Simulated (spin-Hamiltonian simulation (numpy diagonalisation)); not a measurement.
# EPR spectrum of Ti³⁺

The curve is the simulated first-derivative EPR signal of Ti³⁺ in a powder at 9.4 GHz. The parameters are chosen ones, not those of a real sample.

Parameters: spin S = 1/2; g⊥ = 1.8547 and g∥ = 1.9756; A⊥(⁴⁷Ti) = 29.2 MHz and A∥(⁴⁷Ti) = 68.3 MHz for the 7.4 % of Ti atoms that are ⁴⁷Ti; two neighbouring P atoms with an isotropic coupling of 37.6 MHz and a dipolar one of 1.70 MHz to ³¹P; line width 1.5 mT from peak to peak.

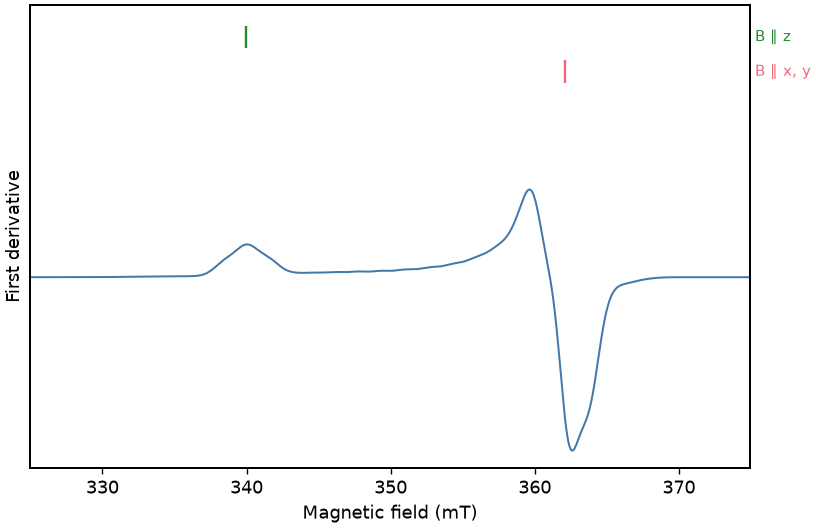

The marks above the curve show where single crystallites absorb with the field along the named axis, hyperfine splitting left out, without the splitting by neighbouring nuclei.

**Where does the main signal, that of atoms without a nuclear spin, begin and end, and which g values belong to these fields?** Apart from the line width, near 340.0 and 362.1 mT. With g = hν/(μ_B B) = 71.448 × ν (GHz) / B (mT) these are g = 1.976 and 1.855.
